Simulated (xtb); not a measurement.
## CH₃BrF₂Ge: frequency calculation

- system: CH₃BrF₂Ge, SMILES F[CH2][GeH]([F])[Br]
- method: GFN2-xTB (xtb 6.7.1 later snapshot)

The geometry was optimised with GFN2-xTB.

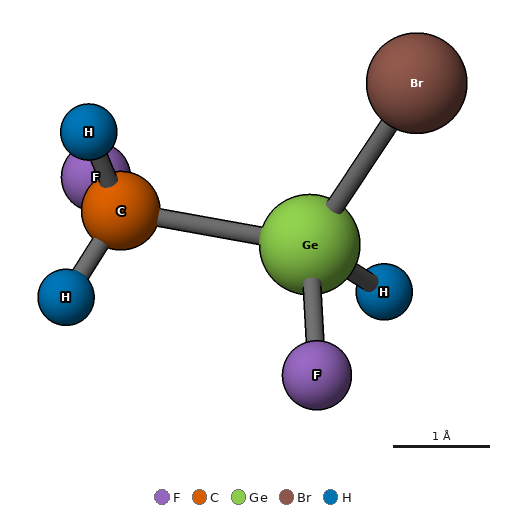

The structure (ball-and-stick view, seen at a tilt). Sticks mark near contacts.

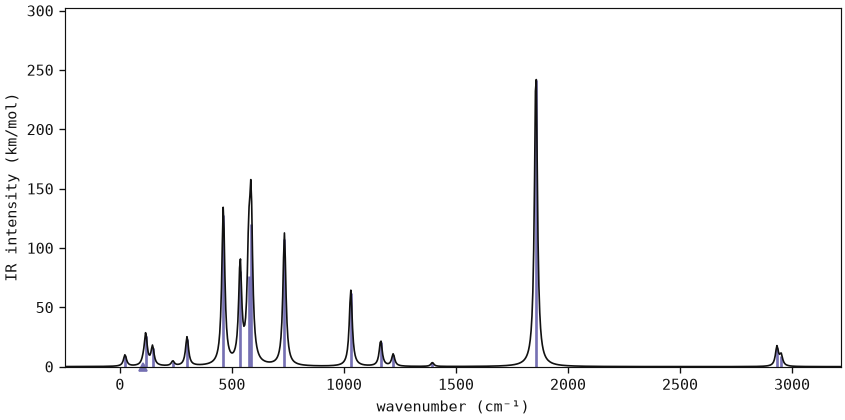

Harmonic infrared spectrum, unscaled: sticks (degenerate modes added up, dark ones marked on the axis) with a Lorentzian envelope of 16 cm⁻¹ full width, scaled to the tallest stick. 18 modes from 23 to 2951 cm⁻¹, none imaginary. The strongest line is at 1857 cm⁻¹ (242 km/mol).

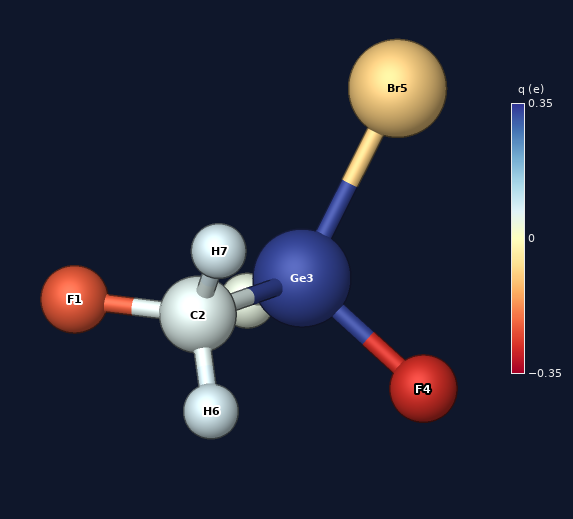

Mulliken charges, as the colour of each atom (ball-and-stick view, seen at a tilt; atoms are numbered from 1 in the order of the input). By element: F −0.28 to −0.23, C +0.06, Ge +0.33, Br −0.09 and H +0.05 to +0.08 e.

The input and output of the run follow.

Input (mol.coord):
```
$coord
     -1.510004557143      2.513354643014      2.518815951514  f
      0.557960535557      1.292062443190      1.556246155413  c
     -0.621228566209     -1.110157406434     -1.145608668532  ge
      1.343935425311     -3.761821104509     -0.744967832850  f
      0.172739865052      0.309178091250     -5.121195592258  br
      1.454748965259      0.254054780195      3.098905179990  h
      1.853159924114      2.725873242989      0.820878131276  h
     -3.251292694680     -2.222563586956     -0.983073324553  h
$end
```

File xcontrol:
```
$symmetry
   desy=0.0001
$end
```

Command:
```bash
xtb -I xcontrol --hess --gfn 2 -- mol.coord | tee xtb.out
```

Log:
```
* xtb version 6.7.1
   ID    Z sym.   atoms
    1    9 f      1, 4
    2    6 c      2
    3   32 ge     3
    4   35 br     5
    5    1 h      6-8

           -------------------------------------------------
          |                Calculation Setup                |
           -------------------------------------------------

          program call               : xtb -I xcontrol --hess --gfn 2 -- mol.coord
          coordinate file            : mol.coord
          omp threads                :                     1

           -------------------------------------------------
          |                 G F N 2 - x T B                 |
           -------------------------------------------------

      * Hamiltonian:
        H0-scaling (s, p, d)           1.850000    2.230000    2.230000
        zeta-weighting                 0.500000
      * Dispersion:
        s8                             2.700000
        a1                             0.520000
        a2                             5.000000
        s9                             5.000000
      * Repulsion:
        kExp                           1.500000    1.000000
        rExp                           1.000000
      * Coulomb:
        alpha                          2.000000
        third order                    shell-resolved
        anisotropic                    true
        a3                             3.000000
        a5                             4.000000
        cn-shift                       1.200000
        cn-exp                         4.000000
        max-rad                        5.000000

          ...................................................
          :                      SETUP                      :
          :.................................................:
          :  # basis functions                  35          :
          :  # atomic orbitals                  33          :
          :  # shells                           15          :
          :  # electrons                        32          :
          :  max. iterations                   250          :
          :  Hamiltonian                  GFN2-xTB          :
          :  restarted?                      false          :
          :  GBSA solvation                  false          :
          :  PC potential                    false          :
          :  electronic temp.          300.0000000     K    :
          :  accuracy                    1.0000000          :
          :  -> integral cutoff          0.2500000E+02      :
          :  -> integral neglect         0.1000000E-07      :
          :  -> SCF convergence          0.1000000E-05 Eh   :
          :  -> wf. convergence          0.1000000E-03 e    :
          :  Broyden damping             0.4000000          :
          :  net charge                          0          :
          :  unpaired electrons                  0          :
          ...................................................

 iter      E             dE          RMSdq      gap      omega  full diag
   1    -18.9217885 -0.189218E+02  0.872E+00    5.29       0.0  T
   2    -18.7142111  0.207577E+00  0.130E+01    6.92       1.0  T
   3    -19.2666734 -0.552462E+00  0.446E+00    6.11       1.0  T
   4    -19.2888169 -0.221435E-01  0.148E+00    5.82       1.0  T
   5    -19.2861839  0.263304E-02  0.159E+00    5.75       1.0  T
   6    -19.2903629 -0.417903E-02  0.548E-01    5.87       1.0  T
   7    -19.2906153 -0.252405E-03  0.413E-01    5.84       1.0  T
   8    -19.2905937  0.216233E-04  0.377E-01    5.79       1.0  T
   9    -19.2909028 -0.309127E-03  0.632E-02    5.81       1.0  T
  10    -19.2909058 -0.291672E-05  0.232E-02    5.81       1.5  T
  11    -19.2909064 -0.621555E-06  0.849E-03    5.81       4.2  T
  12    -19.2909064 -0.380144E-07  0.446E-03    5.81       7.9  T
  13    -19.2909064 -0.122496E-07  0.176E-03    5.81      20.1  T
  14    -19.2909064 -0.614818E-09  0.786E-04    5.81      45.0  T
  15    -19.2909064 -0.577117E-09  0.188E-04    5.81     187.8  T

   *** convergence criteria satisfied after 15 iterations ***

         #    Occupation            Energy/Eh            Energy/eV
      -------------------------------------------------------------
         1        2.0000           -0.8598069             -23.3965
       ...           ...                  ...                  ...
        10        2.0000           -0.5206957             -14.1689
        11        2.0000           -0.5159109             -14.0386
        12        2.0000           -0.4958129             -13.4918
        13        2.0000           -0.4846407             -13.1877
        14        2.0000           -0.4688845             -12.7590
        15        2.0000           -0.4542388             -12.3605
        16        2.0000           -0.4496989             -12.2369 (HOMO)
        17                         -0.2362722              -6.4293 (LUMO)
        18                         -0.1716468              -4.6707
        19                         -0.1417019              -3.8559
        20                         -0.1006542              -2.7389
        21                          0.0022658               0.0617
       ...                                ...                  ...
        33                          1.4507331              39.4765
      -------------------------------------------------------------
                  HL-Gap            0.2134267 Eh            5.8076 eV
             Fermi-level           -0.3429855 Eh           -9.3331 eV

 SCC (total)                   0 d,  0 h,  0 min,  0.005 sec
 SCC setup                      ...        0 min,  0.000 sec (  1.007%)
 Dispersion                     ...        0 min,  0.000 sec (  0.414%)
 classical contributions        ...        0 min,  0.000 sec (  0.100%)
 integral evaluation            ...        0 min,  0.001 sec ( 13.030%)
 iterations                     ...        0 min,  0.003 sec ( 63.718%)
 molecular gradient             ...        0 min,  0.001 sec ( 20.702%)
 printout                       ...        0 min,  0.000 sec (  0.851%)

         :::::::::::::::::::::::::::::::::::::::::::::::::::::
         ::                     SUMMARY                     ::
         :::::::::::::::::::::::::::::::::::::::::::::::::::::
         :: total energy             -19.232208979305 Eh    ::
         :: gradient norm              0.000030252964 Eh/a0 ::
         :: HOMO-LUMO gap              5.807636620728 eV    ::
         ::.................................................::
         :: SCC energy               -19.290902302120 Eh    ::
         :: -> isotropic ES            0.017846692333 Eh    ::
         :: -> anisotropic ES         -0.000896740348 Eh    ::
         :: -> anisotropic XC         -0.016162944221 Eh    ::
         :: -> dispersion             -0.004765666154 Eh    ::
         :: repulsion energy           0.058693322815 Eh    ::
         :: add. restraining           0.000000000000 Eh    ::
         :: total charge              -0.000000000000 e     ::
         :::::::::::::::::::::::::::::::::::::::::::::::::::::

           -------------------------------------------------
          |                Numerical Hessian                |
           -------------------------------------------------
step length          :   0.00500
SCC accuracy         :   0.30000
Hessian scale factor :   1.00000
frozen atoms in %    :   0.00000    0
RMS gradient         :   0.00003
estimated CPU  time      0.00 min

writing file <hessian>, containing the non-mass-weighted Hessian matrix in atomic units (Eₕ/Bohr²).

 projected vibrational frequencies (cm⁻¹)
eigval :       -0.00    -0.00    -0.00     0.00     0.00     0.00
eigval :       23.00   104.43   115.54   145.95   236.50   299.93
eigval :      461.78   537.01   575.09   585.88   734.51  1030.66
eigval :     1164.25  1220.00  1394.85  1857.04  2932.57  2951.24
           -------------------------------------------------
          |                Property Printout                |
           -------------------------------------------------

    * Orbital Energies and Occupations

         #    Occupation            Energy/Eh            Energy/eV
      -------------------------------------------------------------
         1        2.0000           -0.8598059             -23.3965
       ...           ...                  ...                  ...
         4        2.0000           -0.6832587             -18.5924
         5        2.0000           -0.6394341             -17.3999
         6        2.0000           -0.5800302             -15.7834
         7        2.0000           -0.5787754             -15.7493
         8        2.0000           -0.5529309             -15.0460
         9        2.0000           -0.5233362             -14.2407
        10        2.0000           -0.5206947             -14.1688
        11        2.0000           -0.5159099             -14.0386
        12        2.0000           -0.4958118             -13.4917
        13        2.0000           -0.4846405             -13.1877
        14        2.0000           -0.4688835             -12.7590
        15        2.0000           -0.4542377             -12.3604
        16        2.0000           -0.4496980             -12.2369 (HOMO)
        17                         -0.2362721              -6.4293 (LUMO)
        18                         -0.1716464              -4.6707
        19                         -0.1417018              -3.8559
        20                         -0.1006542              -2.7389
        21                          0.0022665               0.0617
        22                          0.0124439               0.3386
        23                          0.0168475               0.4584
        24                          0.0230337               0.6268
        25                          0.0782946               2.1305
        26                          0.0893992               2.4327
        27                          0.1184280               3.2226
       ...                                ...                  ...
        33                          1.4507331              39.4765
      -------------------------------------------------------------
                  HL-Gap            0.2134259 Eh            5.8076 eV
             Fermi-level           -0.3429850 Eh           -9.3331 eV

     #   Z          covCN         q      C6AA      α(0)
     1   9          0.795    -0.227    11.519     4.009
     2   6          3.509     0.061    20.974     6.775
     3  32          3.382     0.330   173.164    24.043
     4   9          0.715    -0.281    12.115     4.110
     5  35          0.842    -0.088   187.224    22.061
     6   1          0.924     0.081     1.971     2.196
     7   1          0.924     0.079     1.987     2.205
     8   1          0.935     0.045     2.380     2.412

 Mol. C6AA /au·bohr⁶  :       1784.209108
 Mol. C8AA /au·bohr⁸  :      90625.231441
 Mol. α(0) /au        :         67.810596

Wiberg/Mayer (AO) data.
largest (>0.10) Wiberg bond orders for each atom

 ---------------------------------------------------------------------------
     #   Z sym  total        # sym  WBO       # sym  WBO       # sym  WBO
 ---------------------------------------------------------------------------
     1   9      1.064 --     2      0.950
     2   6      3.880 --     6      0.957     7      0.955     1      0.950
                             3      0.779     8      0.109
     3  32      3.868 --     5      1.151     4      1.075     2      0.779
                             8      0.755
     4   9      1.214 --     3      1.075
     5  35      1.376 --     3      1.151
     6   1      0.993 --     2      0.957
     7   1      0.994 --     2      0.955
     8   1      0.998 --     3      0.755     2      0.109
 ---------------------------------------------------------------------------

Topologies differ in total number of bonds
Writing topology from bond orders to xtbtopo.mol

molecular dipole:
Molecule has no symmetry elements
It seems to be the C1 point group
                 x           y           z       tot (Debye)
 q only:       -0.103       0.306       0.077
   full:       -0.282      -0.051       1.364       3.542
molecular quadrupole (traceless):
                xx          xy          yy          xz          yz          zz
 q only:        3.316       4.958      -2.881       3.211      -1.805      -0.435
  q+dip:        9.004       6.684       1.887       5.717       1.139     -10.891
   full:        8.943       6.380       1.706       5.560       1.462     -10.649

           -------------------------------------------------
          |               Frequency Printout                |
           -------------------------------------------------
 projected vibrational frequencies (cm⁻¹)
eigval :       -0.00    -0.00    -0.00     0.00     0.00     0.00
eigval :       23.00   104.43   115.54   145.95   236.50   299.93
eigval :      461.78   537.01   575.09   585.88   734.51  1030.66
eigval :     1164.25  1220.00  1394.85  1857.04  2932.57  2951.24
 reduced masses (amu)
    1:     24.37    2:     10.05    3:     19.58    4:     35.54    5:     15.27    6:     17.10
    7:      5.66    8:      3.96    9:      8.05   10:     15.51   11:     12.43   12:     24.99
   13:     20.90   14:      2.78   15:      1.32   16:      1.04   17:      1.33   18:      8.25
   19:      1.11   20:      1.22   21:      1.07   22:      1.02   23:      1.07   24:      1.08
 IR intensities (km·mol⁻¹)
    1:      0.31    2:      0.45    3:      0.14    4:      0.11    5:      0.44    6:      0.75
    7:      9.28    8:      2.36    9:     25.67   10:     15.48   11:      3.85   12:     23.61
   13:    128.07   14:     80.80   15:     76.73   16:    120.09   17:    107.70   18:     61.86
   19:     20.79   20:      9.83   21:      3.17   22:    241.92   23:     15.71   24:      8.81
 Raman intensities (Ä⁴*amu⁻¹)
    1:      0.00    2:      0.00    3:      0.00    4:      0.00    5:      0.00    6:      0.00
    7:      0.00    8:      0.00    9:      0.00   10:      0.00   11:      0.00   12:      0.00
   13:      0.00   14:      0.00   15:      0.00   16:      0.00   17:      0.00   18:      0.00
   19:      0.00   20:      0.00   21:      0.00   22:      0.00   23:      0.00   24:      0.00
 output can be read by thermo (or use thermo option).
 writing <g98.out> molden fake output.
 recommended (thermochemical) frequency scaling factor: 1.0
           -------------------------------------------------
          |             Thermodynamic Functions             |
           -------------------------------------------------

c1  symmetry found (for desy threshold:  0.10E-03) used in thermo

          ...................................................
          :                      SETUP                      :
          :.................................................:
          :  # frequencies                          18      :
          :  # imaginary freq.                       0      :
          :  linear?                             false      :
          :  only rotor calc.                    false      :
          :  symmetry                               c1      :
          :  rotational number                       1      :
          :  scaling factor                  1.0000000      :
          :  rotor cutoff                   50.0000000 cm⁻¹ :
          :  imag. cutoff                  -20.0000000 cm⁻¹ :
          :.................................................:

    mode    ω/cm⁻¹     T·S(HO)/kcal·mol⁻¹    T·S(FR)/kcal·mol⁻¹   T·S(vib)
   ------------------------------------------------------------------------
       1     23.00    -1.89524 (  4.29%)    -1.28602 ( 95.71%)    -1.31213
       2    104.43    -1.00475 ( 95.01%)    -0.83825 (  4.99%)    -0.99644
       3    115.54    -0.94621 ( 96.61%)    -0.80830 (  3.39%)    -0.94153
       4    145.95    -0.81227 ( 98.64%)    -0.73911 (  1.36%)    -0.81127
       5    236.50    -0.54534 ( 99.80%)    -0.59616 (  0.20%)    -0.54544
       6    299.93    -0.42257 ( 99.92%)    -0.52578 (  0.08%)    -0.42265
   ------------------------------------------------------------------------

   temp. (K)  partition function   enthalpy   heat capacity  entropy
                                   cal/mol     cal/K/mol   cal/K/mol   J/K/mol
 298.15  VIB   307.                 3056.300     16.500     19.628
         ROT  0.484E+06              888.727      2.981     28.995
         INT  0.149E+09             3945.028     19.481     48.623
         TR   0.902E+26             1481.212      4.968     41.866
         TOT                        5426.2400    24.4486    90.4890   378.6061

       T/K    H(0)-H(T)+PV         H(T)/Eh          T*S/Eh         G(T)/Eh
   ------------------------------------------------------------------------
    298.15    0.864726E-02    0.459414E-01    0.429943E-01    0.294711E-02
   ------------------------------------------------------------------------

         :::::::::::::::::::::::::::::::::::::::::::::::::::::
         ::                  THERMODYNAMIC                  ::
         :::::::::::::::::::::::::::::::::::::::::::::::::::::
         :: total free energy         -19.229261869543 Eh   ::
         ::.................................................::
         :: total energy              -19.232208979348 Eh   ::
         :: zero point energy           0.037294099284 Eh   ::
         :: G(RRHO) w/o ZPVE           -0.034346989479 Eh   ::
         :: G(RRHO) contrib.            0.002947109805 Eh   ::
         :::::::::::::::::::::::::::::::::::::::::::::::::::::

           -------------------------------------------------
          | TOTAL ENERGY              -19.232208979348 Eh   |
          | TOTAL ENTHALPY            -19.186267616187 Eh   |
          | TOTAL FREE ENERGY         -19.229261869543 Eh   |
          | GRADIENT NORM               0.000030792181 Eh/α |
          | HOMO-LUMO GAP               5.807614550467 eV   |
           -------------------------------------------------

------------------------------------------------------------------------
------------------------------------------------------------------------
 total:
 *  cpu-time:     0 d,  0 h,  0 min,  0.180 sec
 * ratio c/w:     1.000 speedup
 SCF:
 *  cpu-time:     0 d,  0 h,  0 min,  0.005 sec
 * ratio c/w:     1.000 speedup
 analytical hessian:
 *  cpu-time:     0 d,  0 h,  0 min,  0.168 sec
 * ratio c/w:     1.000 speedup
```

Standard error:
```
normal termination of xtb
```

Summary:

```csv
quantity,value
outcome,converged
electrons treated,32
total energy,−19.232209 hartree
dispersion energy,−0.004766 hartree
basis functions,35
HOMO,−12.24 eV
LUMO,−6.43 eV
zero-point energy,0.037294 hartree
dipole moment,3.54 D
"wavenumbers, lowest and highest",23 and 2951 cm⁻¹
hardware,"1 thread of Arm Neoverse V2, 24 GiB of memory available, shared host"
peak memory,0.073 GiB
```

Remarks:

Settings chosen away from the usual ones: method = gfn2-xtb; task = frequencies; x = {"symmetry_threshold": 0.0001}; geo = {"prev": "A"}.
